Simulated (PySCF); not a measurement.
# NMR shielding calculation, with input and output: C$_{4}$H$_{6}$Br$_{2}$Ge

- system: C$_{4}$H$_{6}$Br$_{2}$Ge (Ge(vinyl)2Br2)
- method: GIAO PBE0/pcSseg-1 NMR shielding, non-relativistic, IEF-PCM dichloromethane (PySCF 2.14.0)

The geometry comes from this level: GFN2-xTB. Figures and captions count atoms from 1; the log counts them from 0 in places.

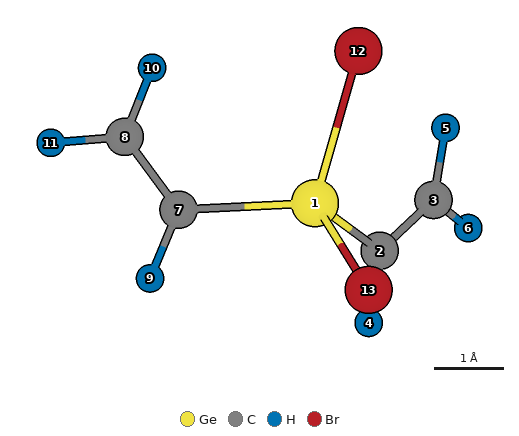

Figure 1. The structure (ball-and-stick view, seen at a tilt; atoms are numbered from 1 in the order of the input). Sticks mark near contacts. Bond lengths as drawn: Br–Ge 2.32 to 2.34 Å, C–C 1.32 Å, C–Ge 1.99 Å and C–H 1.08 Å.

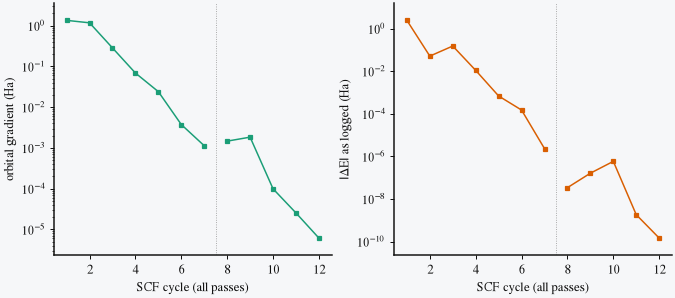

Figure 2. Convergence of the self-consistent field: orbital gradient and size of the energy change against the SCF cycle. The dotted line marks the change from a coarse to the final integration grid. The first 7 cycles use a coarse grid, the final grid takes over at cycle 8, and the field converges after 12 cycles in all.

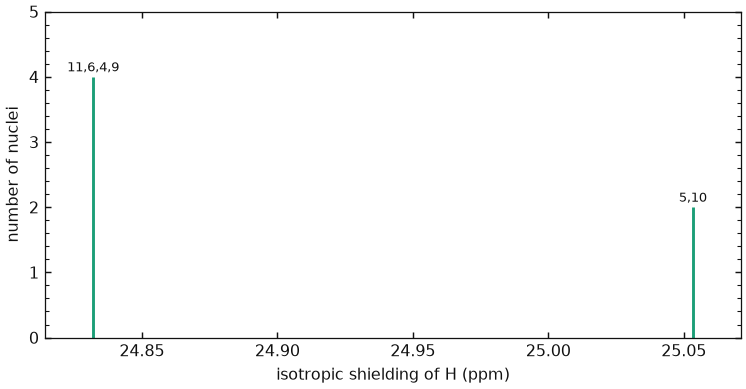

Figure 3. Isotropic shieldings of the hydrogen nuclei in this fixed geometry, labelled by atom number; shielding grows to the right, so chemical shift grows to the left. The least shielded is H11 (24.8 ppm), the most shielded H10 (25.1 ppm).

The input that produced these results follows, with the program's output.

**The input**
```
{"job": {"kind": "nmr", "xc": "PBE0", "basis": "pcSseg-1", "solvent": "dichloromethane", "pop": false}, "charge": 0, "multiplicity": 1}
Ge    -0.450246    -0.379716    -0.457301
C     -0.823501    -0.621261     1.478805
C     -1.521009     0.233512     2.203019
H     -0.423905    -1.526869     1.913928
H     -1.931834     1.140358     1.783513
H     -1.714674     0.067332     3.252012
C      1.439565    -0.280140    -1.061460
C      1.959606     0.768418    -1.671210
H      2.030775    -1.164424    -0.867670
H      1.381121     1.657114    -1.877857
H      2.989823     0.788261    -1.993536
Br    -1.543640     1.539111    -1.174990
Br    -1.396459    -2.221221    -1.544982
```

The first line tells a small driver script what to run in PySCF; the rest is the geometry in Å.

Run as:
```bash
OMP_NUM_THREADS=1 python <driver script> task.json out
```

**What the program printed**
```
coarse grid: 57632 points
cycle   1  E = -7379.4523341975  dE = -2.472e+00  |g| = 1.353e+00  |ddm| = 3.712e+00
cycle   2  E = -7379.4006680353  dE =  5.167e-02  |g| = 1.177e+00  |ddm| = 1.385e+00
cycle   3  E = -7379.5545073591  dE = -1.538e-01  |g| = 2.848e-01  |ddm| = 1.030e+00
cycle   4  E = -7379.5655407680  dE = -1.103e-02  |g| = 6.899e-02  |ddm| = 2.413e-01
cycle   5  E = -7379.5662314689  dE = -6.907e-04  |g| = 2.406e-02  |ddm| = 6.597e-02
cycle   6  E = -7379.5663821249  dE = -1.507e-04  |g| = 3.755e-03  |ddm| = 1.983e-02
cycle   7  E = -7379.5663844529  dE = -2.328e-06  |g| = 1.134e-03  |ddm| = 4.414e-03
final grid: 116256 points
cycle   8  E = -7379.5663701157  dE =  3.411e-08  |g| = 1.470e-03  |ddm| = 3.063e-03
cycle   9  E = -7379.5663699528  dE =  1.628e-07  |g| = 1.841e-03  |ddm| = 3.161e-03
cycle  10  E = -7379.5663705379  dE = -5.851e-07  |g| = 9.941e-05  |ddm| = 1.596e-03
cycle  11  E = -7379.5663705397  dE = -1.823e-09  |g| = 2.542e-05  |ddm| = 1.033e-04
cycle  12  E = -7379.5663705399  dE = -1.455e-10  |g| = 6.140e-06  |ddm| = 2.052e-05
converged SCF energy = -7379.5663705399

GIAO shielding tensors (ppm)
atom      isotropic    diamagn.    paramagn.     s11        s22        s33       span
  0 Ge    1195.421    2753.830   -1558.409   1134.316   1151.189   1300.758    166.441
  1 C       41.017     260.216    -219.198    -62.983     39.692    146.343    209.326
  2 C       43.817     254.089    -210.272    -77.216     38.204    170.465    247.681
  3 H       24.857      30.784      -5.928     22.710     22.959     28.901      6.191
  4 H       25.052      31.287      -6.235     21.582     21.954     31.621     10.039
  5 H       24.809      27.543      -2.734     22.342     23.567     28.516      6.174
  6 C       41.012     260.216    -219.204    -62.797     39.849    145.984    208.781
  7 C       43.714     254.116    -210.402    -77.399     38.116    170.423    247.822
  8 H       24.860      30.756      -5.896     22.686     22.973     28.921      6.235
  9 H       25.055      31.308      -6.254     21.543     21.991     31.629     10.086
 10 H       24.803      27.533      -2.730     22.326     23.570     28.512      6.186
 11 Br    2652.922    3125.310    -472.388   2329.848   2750.863   2878.056    548.207
 12 Br    2450.138    3123.425    -673.287   2186.861   2331.727   2831.826    644.964
```

**Results in brief**

```json
{"quantity": "outcome", "value": "converged"}
{"quantity": "total energy", "value": "−7379.566371 hartree"}
{"quantity": "HOMO", "value": "−8.18 eV"}
{"quantity": "LUMO", "value": "−1.33 eV"}
{"quantity": "dipole moment", "value": "3.64 D"}
{"quantity": "isotropic shielding, Ge", "value": "1195.4 ppm"}
{"quantity": "isotropic shielding, C", "value": "41.0 to 43.8 ppm"}
{"quantity": "isotropic shielding, H", "value": "24.8 to 25.1 ppm"}
{"quantity": "isotropic shielding, Br", "value": "2450.1 to 2652.9 ppm"}
{"quantity": "hardware", "value": "1 CPU thread, shared host"}
{"quantity": "wall time", "value": "41 s"}
{"quantity": "peak memory", "value": "1.2 GiB"}
```

**Remarks**

Spin–orbit coupling is left out, which matters for the heavy atoms.

Hardware used: one thread of Arm Neoverse V2. The machine was shared with other jobs.
